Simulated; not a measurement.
# Manganese, beta-Sn type under PBEsol: structure, energy and stiffness, part 3 of 3

Aim: take manganese in the beta-Sn type structure, relax it, solve it on a dense k-mesh, then scale the cell to 7 volumes from 88 to 112 % of the relaxed one and try a fit of the equation of state. The start is ferromagnetic. The k-meshes are 14×14×10 for the relaxation; 25×25×23 for the dense run; 17×17×16 for the volumes.

DFT, PBEsol, plane waves (420 eV) with PAW, scalar-relativistic.

### Step 9. Equation of state: 108 %

input.yaml

```yaml
crystal:
  lattice:
    - [-2.8629544058, 2.8637559694, 1.2124409359]
    - [2.8637559694, -2.8629544058, 1.2124409359]
    - [1.6257141354, 1.6257141354, -1.2109728707]
  atoms:
    - { symbol: Mn, position: [8.76501e-05, 0.9999123499, 0.0], spin: 3.0 }
    - { symbol: Mn, position: [0.7499123499, 0.2500876501, 0.5], spin: 3.0 }
hamiltonian:
  xc: pbesol
  pseudopotentials:
    kind: paw
    paw:
      Mn: "pseudopotentials/Mn.paw"
basis:
  ecutwfc: 420
  fft_grid_basis: typed
kpoints:
  mp_grid: { grid: [17, 17, 16], shift: [0, 0, 0] }
magnetization:
  spin_polarized: true
scf:
  occupations: { method: fermi_dirac, width: 0.05 }
  lower_state_search: "off"
output:
  stress: true
```

Output, cut to the lines that bear on the results:

```text
Warning: <dir> the record states the generating functional pbe (its physics header spells it `PBE`), which answers neither for hamiltonian.xc's functional nor for the pbesol family's — results may be inconsistent (PPs are generated against a specific XC)
Warning: RAYON_NUM_THREADS=2 ignored (pool sized by the plan → 2); use --threads N
[...]
Pseudopotentials: kind: paw
Pseudopotential: Mn, paw, valence charge 15, recommended cutoff 420 eV (normal), <dir>
Functional definition: PBEsol
[...]
Crystal: 2 atoms, lattice volume = 22.581 Å³
Basis set: ecut = 420 eV, 431 PW (Γ)
[...]
Magnetization: 1.2352 μB (15.6176 up, 14.3824 down)
Absolute magnetization: 1.2563 μB (∫|ρ↑−ρ↓|, with the PAW one-centre terms)
Spin contamination: 0.0073 ħ² per cell (⟨S²⟩ above its minimum at these occupations)
Per-site moments (μB) at R_I (Å): [(0.6038982941263052, 0.9921310960262527), (0.6038982941263056, 0.9921310960262527)]
Free energy (F): -7737.199166 eV
[...]
E sigma→0 (E₀):  -7737.184028 eV
Entropy (-TS):   -0.030274 eV (-15.137 meV/atom)
Fermi energy:    19.184990 eV
[...]
--- Stress (GPa, compression-positive) ---
      -17.814092       0.795934      -0.054189
        0.795934     -17.814092      -0.054189
       -0.054188      -0.054188     -17.015299
  P = ⅓ Tr σ = -17.5478 GPa (-175.478 kbar)
```

It took 49 s on 2 threads of an Arm CPU, shared host; peak memory 1 GiB.

### Step 10. Equation of state: 112 %

input.yaml, as its differences from that of step 9:

```diff
@@ -2,5 +2,5 @@
   lattice:
-    - [-2.8629544058, 2.8637559694, 1.2124409359]
-    - [2.8637559694, -2.8629544058, 1.2124409359]
-    - [1.6257141354, 1.6257141354, -1.2109728707]
+    - [-2.8978719252, 2.8986832649, 1.2272282583]
+    - [2.8986832649, -2.8978719252, 1.2272282583]
+    - [1.6455418717, 1.6455418717, -1.2257422881]
   atoms:
```

Output, cut to the lines that bear on the results:

```text
Warning: <dir> the record states the generating functional pbe (its physics header spells it `PBE`), which answers neither for hamiltonian.xc's functional nor for the pbesol family's — results may be inconsistent (PPs are generated against a specific XC)
Warning: RAYON_NUM_THREADS=2 ignored (pool sized by the plan → 2); use --threads N
[...]
Pseudopotentials: kind: paw
Pseudopotential: Mn, paw, valence charge 15, recommended cutoff 420 eV (normal), <dir>
Functional definition: PBEsol
[...]
Crystal: 2 atoms, lattice volume = 23.418 Å³
Basis set: ecut = 420 eV, 455 PW (Γ)
[...]
Magnetization: 1.5172 μB (15.7586 up, 14.2414 down)
Absolute magnetization: 1.5469 μB (∫|ρ↑−ρ↓|, with the PAW one-centre terms)
Spin contamination: 0.0110 ħ² per cell (⟨S²⟩ above its minimum at these occupations)
Per-site moments (μB) at R_I (Å): [(0.7450427571117595, 1.0042314482761066), (0.7450427571117597, 1.0042314482761066)]
Free energy (F): -7737.090903 eV
[...]
E sigma→0 (E₀):  -7737.076224 eV
Entropy (-TS):   -0.029357 eV (-14.679 meV/atom)
Fermi energy:    18.339617 eV
[...]
--- Stress (GPa, compression-positive) ---
      -24.144222       0.745183      -0.065321
        0.745183     -24.144222      -0.065321
       -0.065317      -0.065317     -22.890107
  P = ⅓ Tr σ = -23.7262 GPa (-237.262 kbar)
```

Run time: 45 s. Hardware: 2 threads of an Arm CPU, shared host; peak memory 1.1 GiB.

### Step 11. The equation of state

All volumes keep the relaxed shape and fractional coordinates.

```csv
V (Å³/atom),E − lowest (meV/atom),P from the stress (GPa),largest moment (μB)
9.200,176.9,50.99,0.00
9.618,72.3,30.21,0.00
10.036,16.5,13.48,0.00
10.454,0.0,-0.02,0.00
10.872,15.2,-10.84,0.08
11.291,51.3,-17.55,0.60
11.709,105.2,-23.73,0.75
```

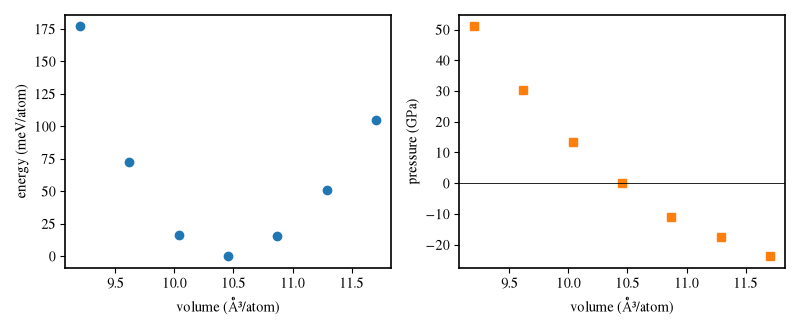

Energy and pressure against volume.

No single fit is made: the magnetic state changes along the curve.

### Step 12. What came out

What follows sums up all 3 parts.

| quantity | value |
| --- | --- |
| space group (spins left aside) | Fddd (No. 70) |
| conventional cell | a = 2.363 Å, b = 4.483 Å, c = 7.894 Å |
| volume | 10.454 Å³/atom |
| shortest distance | 2.344 Å |
| gap on the mesh | none (levels filled in part) |
| magnetic state | non-magnetic |
| relative to alpha-Mn (A12), ferrimagnetic | +182 meV/atom |

In words: From the guessed start the volume shrank by 15.3 % in 22 steps. The cell has left its prototype: it ends as Fddd. What follows belongs to that structure, not to the type named at the start. The mesh has less symmetry than the lattice, which may have let the distortion in. It lies 182 meV/atom above the element's reference form at the same level (alpha-Mn (A12), ferrimagnetic, from a run of its own); part of this is magnetic energy, as this run has no moments. The starting moments do not survive. Levels at the Fermi energy are filled in part, as in a metal.
